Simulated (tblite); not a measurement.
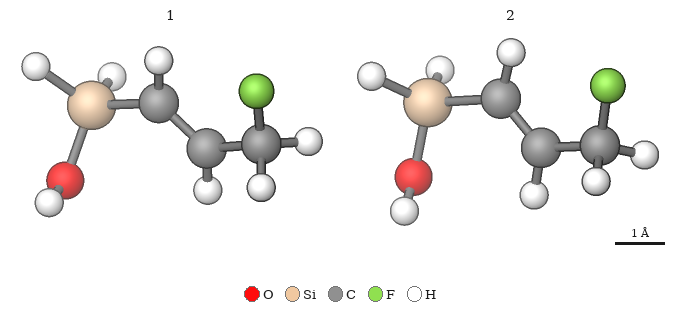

Two geometries of C$_{3}$H$_{7}$FOSi, drawn at one scale. One is the start of a relaxation, the other its converged end. The picture is a ball-and-stick view, seen at a tilt.

All numbers below come from tblite 0.8.0, GFN2-xTB geometry optimisation, gas phase. 

Q: Which geometry has the lower energy?

A: Structure 2 is the relaxed one. The largest move after the best rigid fit is that of an H atom, 0.52 Å. By element the largest moves are H 0.52 Å, F 0.32 Å, O 0.27 Å, C 0.16 Å, Si 0.11 Å. Among the contacts that change: C–Si 1.817 → 1.883 Å, C–C 1.360 → 1.325 Å, H–Si 1.487 → 1.456 Å, O–Si 1.652 → 1.627 Å. Bond angles that change, for instance: O–Si–H 109.1° → 101.2°, Si–O–H 114.8° → 122.0°, H–Si–H 109.0° → 113.6°. Groups turn about C–Si by about 25°. Over 103 geometry steps the energy falls by 0.197 eV. The run took 1.4 s on 1 thread of Intel(R) Xeon(R) Processor @ 2.50GHz, on a shared host.
